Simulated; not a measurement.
# C3H5BeF: what the fields show

Input file:

```
crystal:
  periodic: [false, false, false]
  atoms:
    - {symbol: C, position_ang: [-2.374243, -1.734273, -0.752853]}
    - {symbol: C, position_ang: [-1.700155, -0.620858, -0.384608]}
    - {symbol: C, position_ang: [-2.275514, 0.576857, 0.299722]}
    - {symbol: Be, position_ang: [-1.679199, -3.033729, -1.510561]}
    - {symbol: F, position_ang: [-1.085614, -4.120185, -2.146756]}
    - {symbol: H, position_ang: [-3.450558, -1.715135, -0.505471]}
    - {symbol: H, position_ang: [-0.619354, -0.550208, -0.591235]}
    - {symbol: H, position_ang: [-2.118640, 1.488862, -0.302902]}
    - {symbol: H, position_ang: [-3.354130, 0.461019, 0.485008]}
    - {symbol: H, position_ang: [-1.771071, 0.760194, 1.264832]}
basis:
  gaussian: {orbitals: def2-TZVPD}
output: {forces: true, orbitals: {seedname: orbitals}}
hamiltonian: {xc: {name: PBE0}}
```

Launched as:

```sh
dft run input.yaml --threads 2 --pin off --max-ram 4350MiB --events-out events.jsonl --progress --plain --runs-dir runs
```

Geometry: r2SCAN-D4/def2-SVP.

These are results of isolated molecule in a Gaussian basis; Kohn-Sham density functional theory, functional PBE0, not measurements.

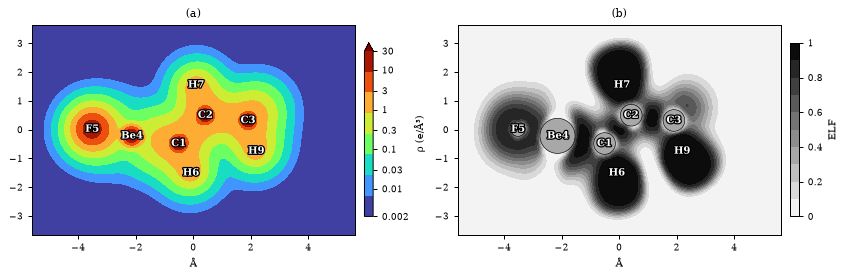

Figure 1. (a) total electron density; (b) electron localisation function on the plane of atoms C2, C3 and H9. Grey discs cover the atomic cores in the ELF map.

Q: What do the fields say about this system?

A: The plane passes through C, Be, F and H nuclei. C–C (1.35 Å): the density is about 2.3 e/Å³ at the midpoint; the ELF peaks at about 0.90 between the atoms (localised, covalent bonding). Be–F (1.39 Å): ρ is about 1.6 e/Å³ halfway; the ELF peaks at about 0.85 in the valence shell of F, 0.5 Å from its nucleus, and is about 0.70 at the midpoint. C–Be (1.66 Å): ρ at the midpoint is about 1 e/Å³; the ELF peaks at about 0.95 between the atoms (a polar covalent bond). C–H (1.10 Å): ρ is about 1.9 e/Å³ halfway; the ELF climbs to about 1 towards the hydrogen, as it does in any bond to H (a covalent bond by its length). C–C (1.49 Å): ρ is about 1.8 e/Å³ halfway; the ELF peaks at about 0.95 between the atoms (localised, covalent bonding). The ELF also peaks beside F5, away from the bonds: lone-pair regions.

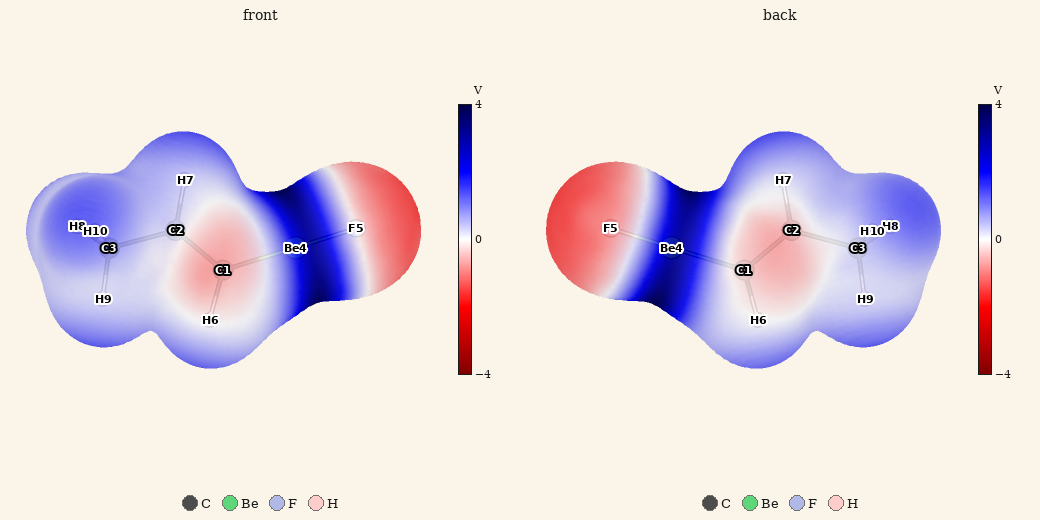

Figure 2. The electrostatic potential painted on the density surface at 0.004 e/bohr³, seen from the front and from behind; red is negative and blue positive.

Q: Where is the surface potential most negative and most positive?

A: The most negative region (about −1.4 V) lies over F5, the most positive (about +3.8 V) over Be4.

Q: What dipole moment does the calculation give?

A: Its dipole moment is 2.13 D.

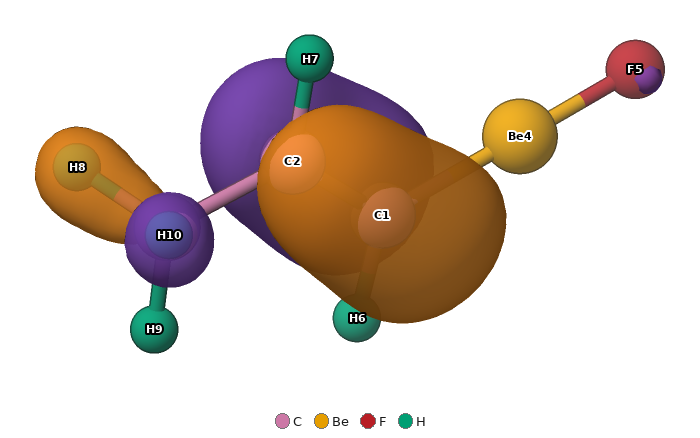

Figure 3. The HOMO at ±0.15 Å⁻³ᐟ² (orange and purple are the two phases), seen at a tilt.

Q: Describe this orbital and give its energy.

A: Its weight (Hirshfeld) is mainly on C1 (about 40 %), C2 (about 35 %) and C3 (about 5 %); π-bonding across C1–C2. Its energy is −7.57 eV.

The run behind this (10 atoms in its input) needed 6.6 s (wall time) on 2 threads of Arm Neoverse V1. The host was shared, and the program was a development build.
